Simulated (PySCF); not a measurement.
## C₅H₁₃BSi: NMR shielding calculation

C₅H₁₃BSi, SMILES CCB[C@@]1(C)C[SiH2]1, computed with GIAO KT3/pcSseg-1 NMR shielding, non-relativistic, IEF-PCM cyclohexane (PySCF 2.14.0).

The geometry comes from this level: GFN2-xTB. Figures and captions count atoms from 1; the log counts them from 0 in places.

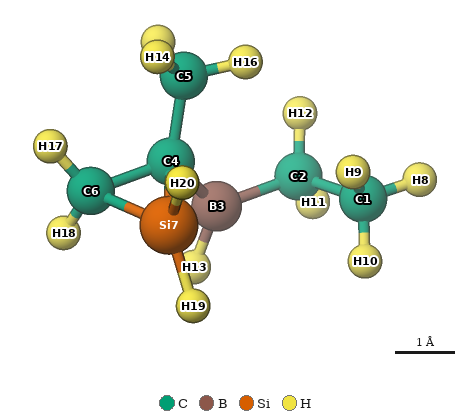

Figure 1. The input geometry (ball-and-stick view, seen at a tilt; atoms are numbered from 1 in the order of the input).

**The input**
```
{"job": {"xc": "KT3", "basis": "pcSseg-1", "solvent": "cyclohexane", "kind": "nmr", "pop": false}, "charge": 0, "multiplicity": 1}
C      2.337979     0.071923     0.836581
C      1.802368     0.611407    -0.497856
B      0.535593    -0.232118    -0.966480
C     -0.854090     0.034888    -0.408769
C     -1.224121     1.360401     0.224544
C     -2.059914    -0.772272    -0.917029
Si    -1.356996    -1.530280     0.639380
H      3.219070     0.626621     1.156954
H      1.580376     0.151837     1.614684
H      2.611877    -0.976943     0.739642
H      2.611829     0.556317    -1.229315
H      1.573235     1.671347    -0.366719
H      0.694975    -1.145096    -1.691792
H     -2.155498     1.294083     0.787235
H     -1.358192     2.113556    -0.553505
H     -0.444674     1.709193     0.897706
H     -3.006915    -0.248019    -0.900647
H     -1.909637    -1.291164    -1.854266
H     -0.605389    -2.769205     0.576522
H     -1.997025    -1.225797     1.910094
```

The first line tells a small driver script what to run in PySCF; the rest is the geometry in Å.

Launched with:
```bash
OMP_NUM_THREADS=1 python <driver script> task.json out
```

**The program's output**
```
coarse grid: 16200 points
cycle   1  E = -518.4951132917  dE =  3.700e-01  |g| = 6.759e-01  |ddm| = 3.935e+00
cycle   2  E = -518.1498822939  dE =  3.452e-01  |g| = 1.237e+00  |ddm| = 2.482e+00
cycle   3  E = -518.6309417463  dE = -4.811e-01  |g| = 1.747e-01  |ddm| = 1.931e+00
cycle   4  E = -518.6388383718  dE = -7.897e-03  |g| = 6.766e-02  |ddm| = 2.642e-01
cycle   5  E = -518.6399837291  dE = -1.145e-03  |g| = 1.405e-02  |ddm| = 6.981e-02
cycle   6  E = -518.6400337408  dE = -5.001e-05  |g| = 5.434e-03  |ddm| = 2.193e-02
cycle   7  E = -518.6400421726  dE = -8.432e-06  |g| = 9.665e-04  |ddm| = 7.491e-03
final grid: 149016 points
cycle   8  E = -518.6540281807  dE = -2.090e-04  |g| = 1.153e-02  |ddm| = 5.162e-02
cycle   9  E = -518.6539970437  dE =  3.114e-05  |g| = 1.322e-02  |ddm| = 2.321e-02
cycle  10  E = -518.6540362827  dE = -3.924e-05  |g| = 5.237e-03  |ddm| = 2.142e-02
cycle  11  E = -518.6540446290  dE = -8.346e-06  |g| = 6.780e-04  |ddm| = 6.720e-03
cycle  12  E = -518.6540447748  dE = -1.457e-07  |g| = 1.364e-04  |ddm| = 1.159e-03
cycle  13  E = -518.6540447797  dE = -4.961e-09  |g| = 5.213e-05  |ddm| = 2.183e-04
cycle  14  E = -518.6540447806  dE = -8.547e-10  |g| = 9.692e-06  |ddm| = 7.619e-05
```

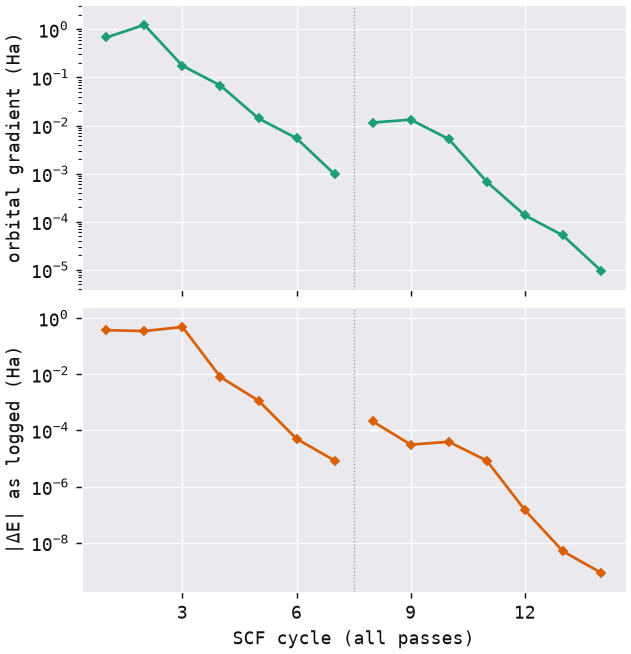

Figure 2. Convergence of the self-consistent field: orbital gradient and size of the energy change against the SCF cycle. The dotted line marks the change from a coarse to the final integration grid. The first 7 cycles use a coarse grid, the final grid takes over at cycle 8, and the field converges after 14 cycles in all.

```
converged SCF energy = -518.6540447806

GIAO shielding tensors (ppm)
atom      isotropic    diamagn.    paramagn.     s11        s22        s33       span
  0 C      167.861     248.249     -80.389    147.816    173.942    181.825     34.009
  1 C      164.891     251.633     -86.742    148.131    168.546    177.996     29.865
  2 B       36.913     193.927    -157.014    -31.701     28.728    113.713    145.415
  3 C      146.022     260.330    -114.308     87.308    168.102    182.656     95.348
  4 C      163.392     247.182     -83.790    148.724    156.954    184.498     35.774
  5 C      167.705     254.395     -86.690    133.718    177.758    191.637     57.919
  6 Si     491.655     884.468    -392.812    395.973    414.313    664.680    268.707
  7 H       30.248      28.450       1.798     25.611     27.575     37.559     11.948
  8 H       30.986      33.443      -2.457     26.619     31.393     34.945      8.326
  9 H       30.653      31.032      -0.379     27.399     28.604     35.956      8.557
 10 H       30.279      30.777      -0.498     26.640     27.897     36.299      9.659
 11 H       30.079      33.508      -3.429     26.423     29.736     34.078      7.655
 12 H       25.732      33.223      -7.491     20.493     26.861     29.841      9.349
 13 H       31.179      31.828      -0.649     26.476     30.008     37.054     10.578
 14 H       29.873      30.901      -1.028     25.880     26.551     37.187     11.308
 15 H       29.511      33.136      -3.625     24.798     28.770     34.966     10.167
 16 H       30.508      31.509      -1.000     25.686     27.948     37.891     12.205
 17 H       30.113      31.780      -1.667     24.677     26.394     39.268     14.591
 18 H       29.095      31.078      -1.983     24.024     26.685     36.577     12.553
 19 H       29.505      31.391      -1.885     24.583     27.571     36.361     11.778
```

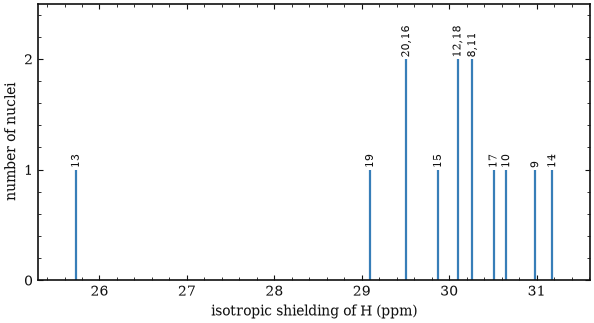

Figure 3. Isotropic shieldings of the hydrogen nuclei in this fixed geometry, labelled by atom number; shielding grows to the right, so chemical shift grows to the left. The least shielded is H13 (25.7 ppm), the most shielded H14 (31.2 ppm).

**Key numbers**

| quantity | value |
| --- | --- |
| outcome | converged |
| total energy | −518.654045 hartree |
| HOMO | −5.66 eV |
| LUMO | −1.44 eV |
| dipole moment | 1.33 D |
| isotropic shielding, C | 146.0 to 167.9 ppm |
| isotropic shielding, B | 36.9 ppm |
| isotropic shielding, Si | 491.7 ppm |
| isotropic shielding, H | 25.7 to 31.2 ppm |
| hardware | 1 CPU thread, shared host |
| wall time | 22 s |
| peak memory | 0.9 GiB |

Hardware used: one thread of Arm Neoverse V1. The machine was shared with other jobs.
